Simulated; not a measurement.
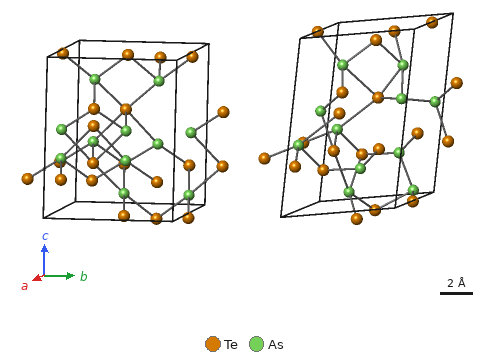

Two geometries of solid TeAs (a generated structure, set up in P1) (coarse preliminary run), drawn at one scale. One is the start of a relaxation, the other its converged end. Style: ball-and-stick. Shown: the cell of the calculation (origin shifted), slightly off an axis.

The calculation used DFT PBE, scalar-relativistic, plane waves, PAW. Set-up: plane-wave cutoff 420 eV; k-point mesh 2 × 2 × 2; occupations gaussian; smearing width 0.1 eV; mesh shifted by (0.5, 0.5, 0.5); no spin polarisation; cell and atoms relaxed; force threshold 0.04 eV/Å; at most 50 steps.

Which geometry has the lower energy?

The right one is the relaxed one. Case: 4 of 12 Te atoms taken out at random. The energy falls by 229 meV per atom in 31 accepted moves (35 points after the start). Largest force component: 1.4 eV/Å at the start, 0.035 eV/Å at the end. The pressure goes from −2.58 to 0.05 GPa. The line search rejected the trial steps at points 14, 22, 31 of the run. The SCF was repeated once at an unchanged geometry on a basis and grid sized afresh for the cell, which shifted the energy by 1.3 meV per atom at most. An As atom moves most relative to the cell: 2.43 Å roughly along [0 3 1]. By element the largest moves are As 2.43 Å, Te 1.22 Å. The volume changes by −7.2 %, with a 7.773 → 7.737 Å (−0.5 %), b 8.140 → 7.242 Å (−11.0 %), c 10.146 → 11.350 Å (+11.9 %), α 90.0° → 79.6°, β 95.6° → 94.8°, γ 105.2° → 113.9°. Near-neighbour distances that change, for instance: As–Te 3.263 → 5.515 Å, As–As 4.086 → 2.498 Å, As–As 3.899 → 2.564 Å, As–As 3.910 → 2.590 Å. New bonds form, among them: As–As (3.90 → 2.56 Å), As–As (4.09 → 2.50 Å). Bonds break, among them: As–Te (2.78 → 3.96 Å), As–Te (3.00 → 3.90 Å), As–Te (3.05 → 4.36 Å). Among the angles between lasting bonds that change: As–Te–As 88.0° → 58.4°, Te–As–Te 173.3° → 151.4°, Te–As–Te 90.0° → 106.2°. The space group stays P1 (No. 1).

The PBE cell relaxation behind this (16 atoms in its input) took 4.3 min of wall time on 4 threads of Intel Xeon 6975P-C (Granite Rapids), with a peak memory of 2 GiB. The command was `dft run input.yaml --threads 4 --pin off --max-ram 9216MiB --backend cpu --events-out ev --progress --plain --runs-dir out`. The host was shared with other jobs. The program was a development build.
